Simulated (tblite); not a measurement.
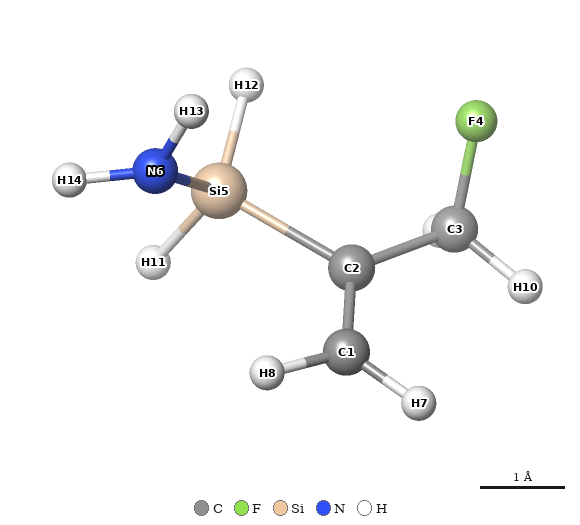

C$_{3}$H$_{8}$FNSi, before the relaxation. A ball-and-stick model, seen from a free direction.

Theory: GFN2-xTB geometry optimisation, gas phase (tblite).

```xyz
14

C    -0.6266    1.4590   -0.4733
C    -0.6138    0.1594   -0.2434
C    -1.8105   -0.6685    0.0209
F    -1.7144   -1.2287    1.2614
Si    1.0542   -0.6662   -0.2127
N     2.1120    0.3883    0.7173
H    -1.5436    2.0538   -0.5096
H     0.3079    1.9734   -0.6390
H    -1.8420   -1.5122   -0.7291
H    -2.7286   -0.0429   -0.0917
H     1.4624   -0.8034   -1.6234
H     0.9000   -2.0059    0.3825
H     1.9624    0.3967    1.7424
H     3.0799    0.4966    0.3755
```

> What does the optimiser find from here?

Over 135 geometry steps the energy falls by 0.294 eV. The largest move after the best rigid fit is that of H13, 1.21 Å. By element the largest moves are H 1.21 Å, F 1.06 Å, N 0.56 Å, C 0.40 Å, Si 0.38 Å. Near-neighbour distances that change, for instance: Si5–N6 1.759 → 1.724 Å, C2–Si5 1.861 → 1.893 Å, C3–H9 1.129 → 1.098 Å, N6–H13 1.036 → 1.007 Å. Among the angles between lasting bonds that change: C1–C2–Si5 116.6° → 125.0°, N6–Si5–H11 113.3° → 105.0°, H13–N6–H14 117.5° → 109.4°. Among other motions, groups turn about C2–Si5 by about 50°, C2–C3 by about 30°, Si5–N6 by about 25°. Cost: 0.71 s on 1 thread of Arm Neoverse V1 (shared host).

History of the run:

```json
{"step": "0", "E − E(0), eV": "0.0000"}
{"step": "1", "E − E(0), eV": "-0.1001"}
{"step": "2", "E − E(0), eV": "-0.1520"}
{"step": "3", "E − E(0), eV": "-0.1696"}
{"step": "4", "E − E(0), eV": "-0.1870"}
{"step": "5", "E − E(0), eV": "-0.1937"}
{"step": "6", "E − E(0), eV": "-0.2022"}
{"step": "7", "E − E(0), eV": "-0.2109"}
{"step": "8", "E − E(0), eV": "-0.2153"}
{"step": "9", "E − E(0), eV": "-0.2204"}
{"step": "10", "E − E(0), eV": "-0.2255"}
{"step": "17", "E − E(0), eV": "-0.2483"}
{"step": "23", "E − E(0), eV": "-0.2579"}
{"step": "30", "E − E(0), eV": "-0.2674"}
{"step": "36", "E − E(0), eV": "-0.2739"}
{"step": "43", "E − E(0), eV": "-0.2758"}
{"step": "49", "E − E(0), eV": "-0.2774"}
{"step": "56", "E − E(0), eV": "-0.2787"}
{"step": "63", "E − E(0), eV": "-0.2794"}
{"step": "69", "E − E(0), eV": "-0.2797"}
{"step": "76", "E − E(0), eV": "-0.2800"}
{"step": "82", "E − E(0), eV": "-0.2804"}
{"step": "89", "E − E(0), eV": "-0.2811"}
{"step": "96", "E − E(0), eV": "-0.2823"}
{"step": "102", "E − E(0), eV": "-0.2826"}
{"step": "109", "E − E(0), eV": "-0.2837"}
{"step": "115", "E − E(0), eV": "-0.2858"}
{"step": "122", "E − E(0), eV": "-0.2923"}
{"step": "128", "E − E(0), eV": "-0.2934"}
{"step": "135", "E − E(0), eV": "-0.2939"}
```

The structure at the end:

```xyz
14

C    -0.7038    1.5103   -0.0893
C    -0.5949    0.1905   -0.0799
C    -1.8059   -0.6575   -0.3149
F    -1.7418   -1.8392    0.3900
Si    1.0228   -0.7645    0.1576
N     2.2762    0.4193    0.1856
H    -1.6494    2.0139   -0.2345
H     0.1570    2.1448    0.0285
H    -1.8693   -0.9415   -1.3734
H    -2.7353   -0.1616   -0.0131
H     1.3005   -1.5819   -1.0252
H     0.9010   -1.6009    1.3590
H     2.2153    1.1750    0.8489
H     3.2269    0.0926    0.1385
```

The end point in the same view:

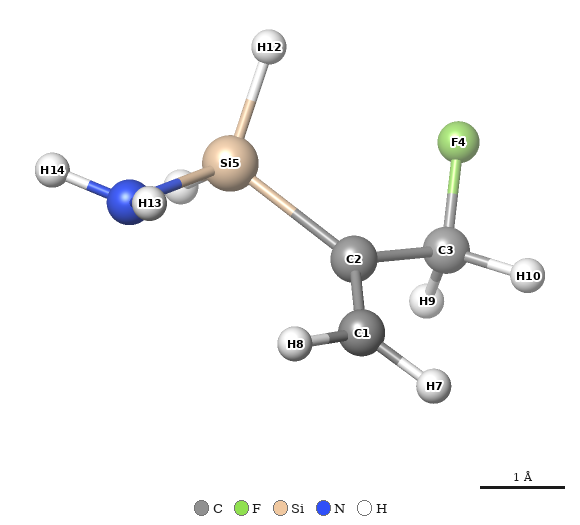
